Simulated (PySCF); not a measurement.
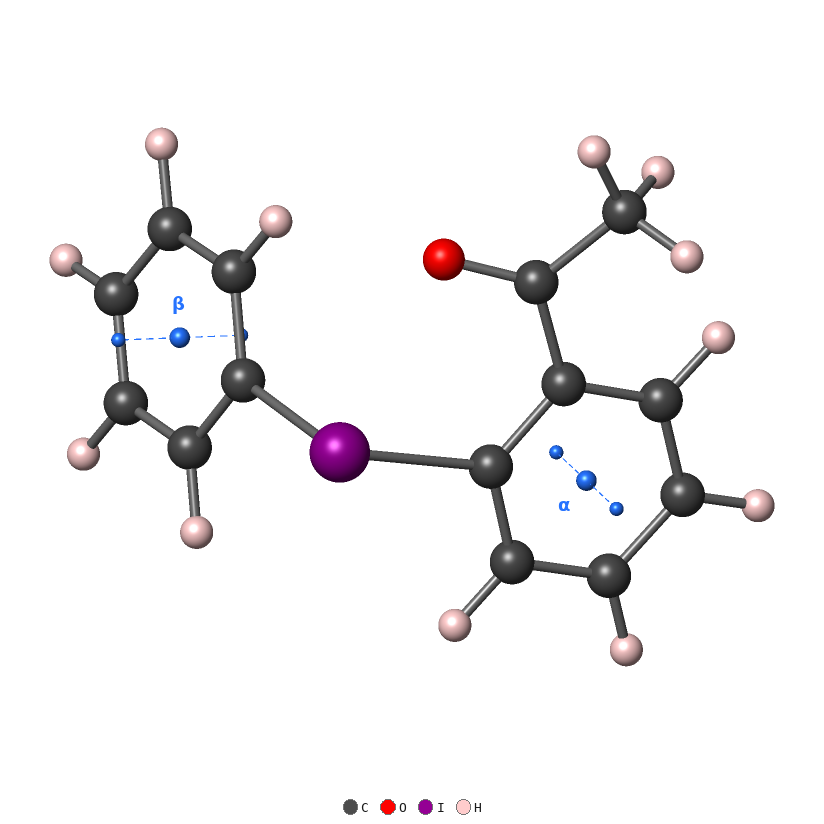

The small points mark where nucleus-independent chemical shifts (NICS) were computed: at the centre of each lettered ring and 1 Å above and below it. Charge +1, singlet. Computed geometry: GFN2-xTB optimisation. No frequency run is at hand to confirm it as a minimum. Method: GIAO KT3/pcSseg-1 (def2-SVP on I) NMR shielding, non-relativistic, gas phase, but for def2 core potentials on I (PySCF 2.14.0).

Give NICS(0), NICS(1) and the out-of-plane component NICS(1)zz for each ring (means of the two sides).

```json
{"ring": "α", "members": "C6", "NICS(0)": "−8.9", "NICS(1)": "−10.9", "NICS(1)zz": "−25.5"}
{"ring": "β", "members": "C6", "NICS(0)": "−9.6", "NICS(1)": "−11.0", "NICS(1)zz": "−26.6"}
```

Values in ppm.

Question. What do the values say about the ring currents?

Answer. Ring α: diatropic, as in an aromatic ring. Ring β: diatropic, as in an aromatic ring. NICS is one index among several.

The geometry is semi-empirical. Around I such bond lengths and angles can be off by a tenth of an ångström or more and by several degrees, and values that hang on the shape move with them.

The KT3/pcSseg-1 I:def2-SVP NMR shielding run behind this (28 atoms in its input) needed 74 s on one thread of Arm Neoverse N1, with a peak memory of 0.63 GiB. The host was shared with other jobs.
